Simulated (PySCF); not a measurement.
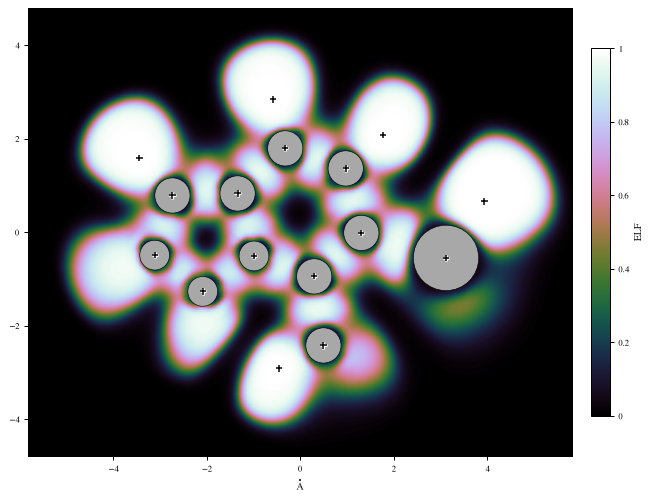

The electron localisation function on a plane through atoms (crosses mark nuclei in the plane; grey discs cover the cores).

Theory: PySCF, PBE0/pcSseg-1, SCF density, gas phase, non-relativistic.

Candidates:
A. C6H5F3N2S (SMILES FC(F)(F)c1snnc1C1CC1)
B. C7H9N3Si (SMILES Cc1c([SiH3])ccc2cnnn12)
C. C5H5NO (SMILES C#C/C=C\NC=O)

**Which system is this?**

Candidate B: C7H9N3Si on the plane of atoms C2, N11 and C7, which holds C, Si, N and H. N–N (1.29 Å): the ELF peaks at about 0.90 between the atoms, as expected for localised, covalent bonding. C–N (1.33 Å): the ELF peaks at about 0.90 between the atoms, as expected for localised, covalent bonding.

Cost: 3 timed runs behind this (PBE0/pcSseg-1 NMR shielding; inputs of 12 to 20 atoms) took 50 s to 3.1 min of wall time each, on one thread (processor not recorded).
